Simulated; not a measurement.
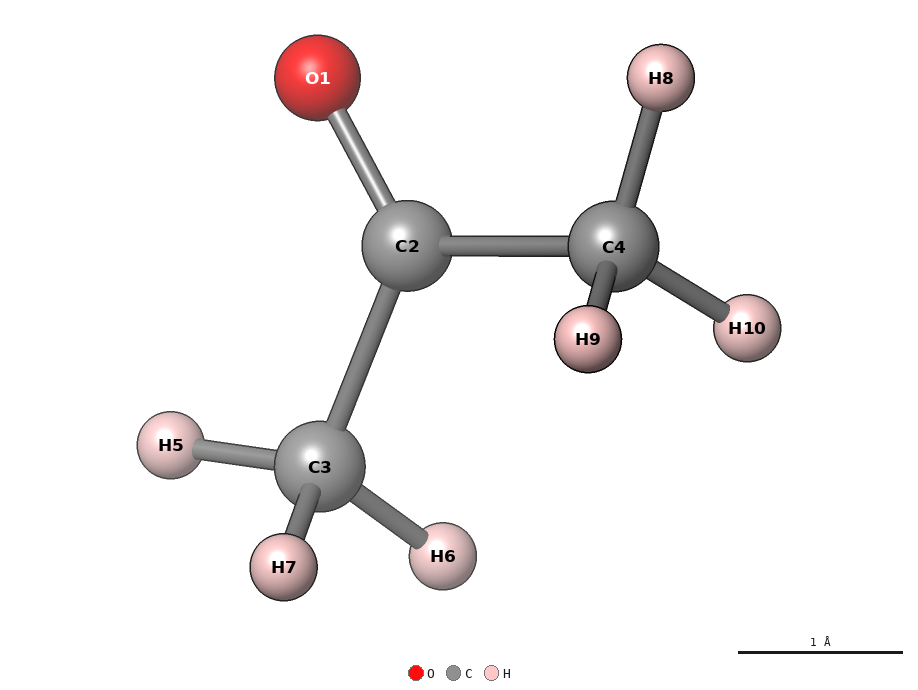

Simulated data, not a measurement (program: the program).

Orthographic view. Distant atoms are faded towards the background colour. State: charge +1, doublet. Geometry: a fixed input geometry, not necessarily a minimum.

Give the geometry as a Z-matrix, atoms in numerical order, with these reference atoms: 2 to 1; 3 to 2, 1; 4 to 2, 1, 3; 5 to 3, 2, 1; 6 to 3, 5, 2; 7 to 3, 5, 6; 8 to 4, 2, 1; 9 to 4, 8, 2; 10 to 4, 8, 9.

```
O  
C    1   1.207
C    2   1.511   1   121.8
C    2   1.511   1   121.8   3   180.0
H    3   1.097   2   109.7   1     0.0
H    3   1.102   5   109.7   2  -121.5
H    3   1.102   5   109.7   6  -117.0
H    4   1.097   2   109.7   1     0.0
H    4   1.102   8   109.7   2  -121.5
H    4   1.102   8   109.7   9  -117.0
```
